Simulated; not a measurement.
```yaml
atoms:
  - { symbol: N, position_ang: [-1.4232, 0.0099, 1.0047] }
  - { symbol: C, position_ang: [-0.3355, -0.2530, 0.4077] }
  - { symbol: Si, position_ang: [0.7066, -1.6864, 1.0737] }
  - { symbol: C, position_ang: [0.1678, 0.5245, -0.7958] }
  - { symbol: N, position_ang: [-0.6368, 1.6978, -1.0564] }
  - { symbol: H, position_ang: [-1.8734, 0.8046, 0.5297] }
  - { symbol: H, position_ang: [1.9682, -1.1497, 1.6560] }
  - { symbol: H, position_ang: [1.0888, -2.5896, -0.0483] }
  - { symbol: H, position_ang: [-0.0561, -2.4331, 2.0987] }
  - { symbol: H, position_ang: [1.2387, 0.7349, -0.6501] }
  - { symbol: H, position_ang: [0.1164, -0.1460, -1.6612] }
  - { symbol: H, position_ang: [-0.3260, 2.4916, -0.5130] }
  - { symbol: H, position_ang: [-0.6152, 1.9595, -2.0308] }
```

Geometry: PBE0-D4/def2-TZVP.

All numbers below come from RKS PBE0-D4/def2-TZVPP.

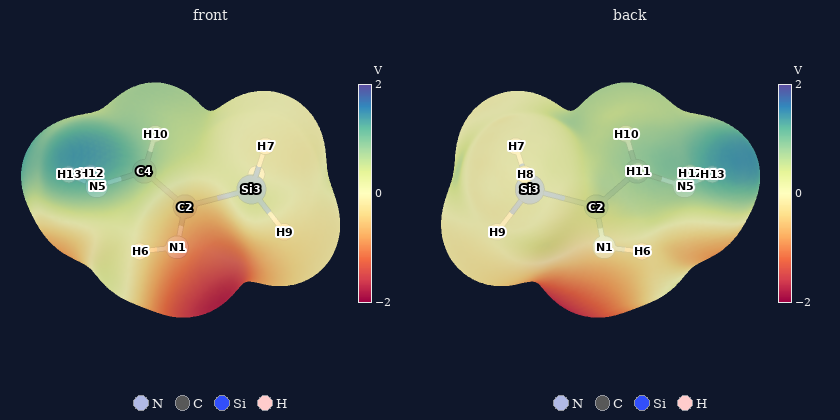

C$_{2}$H$_{8}$N$_{2}$Si (SMILES N=C([SiH3])CN). The electrostatic potential painted on the density surface at 0.001 e/bohr³, seen from the front and from behind; the colour scale runs from red (negative) to blue (positive).

> Where is the surface potential most negative and most positive?

The most negative region (about −1.8 V, or −42 kcal/mol for a unit charge) lies over N1, the most positive (about +1.5 V, or +35 kcal/mol for a unit charge) over H12 and H13. N1 is a likely acceptor of a hydrogen bond.

Time and hardware: the PBE0-D4/def2-TZVPP single point behind this (13 atoms in its input) needed 2.3 s on 4 threads of Intel Xeon Platinum 8488C. Launch command: `dft run in.yaml --threads 4 --pin off --events-out ev --progress --plain --max-ram 10444MiB`. The host was shared with other jobs. The program was a development build.
